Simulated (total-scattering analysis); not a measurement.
# Neighbours and bond angles in glassy 59TiO₂–41SiO₂ (mol %)

Glassy 59TiO₂–41SiO₂ (mol %) at 300 K, in a periodic box of 66 atoms; ab initio molecular dynamics, DFT, PBE, plane waves, PAW, Langevin thermostat, no spin, fixed volume, run in the unnamed code. The density is 2.91 g/cm³, the mean pressure 1.8 GPa. All curves are averages over 1.7 ps. That is long enough for bond lengths and angles, too short for slow changes of the network. How it was made: atoms packed at random with minimum distances, then run at 3000, 1860 and 990 K in turn at this level with a cheaper basis. A quench of picoseconds leaves more of the melt's disorder than a real glass has.

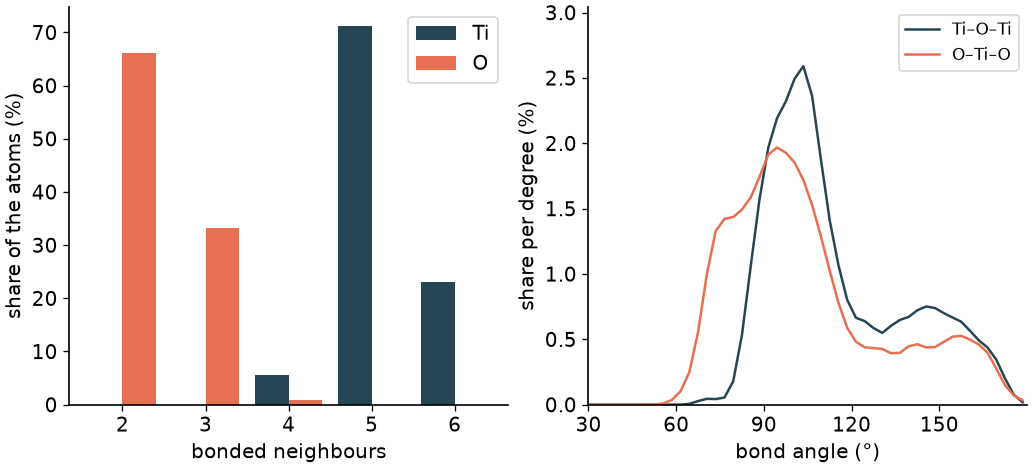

Two atoms count as bonded up to 2.08 Å for Si–O and 2.76 Å for Ti–O, each the first minimum of its pair function. Si has no bars, having too few atoms. 71 % of the Ti atoms have five neighbours (5.17 on average). 66 % of the O atoms have two neighbours (2.35 on average). The Ti–O–Ti angle is most often about 103°. The O–Ti–O angle is most often about 94°.

Values given without a source come from calculations.

Run time: 6 min on 1 × NVIDIA GB200 with 16 threads of Arm Neoverse V2, shared host (unnamed code, dynamics of 1500 steps, PBE, Ti13Si9O44, 66 atoms, k-mesh 1×1×1, cutoff 420 eV).
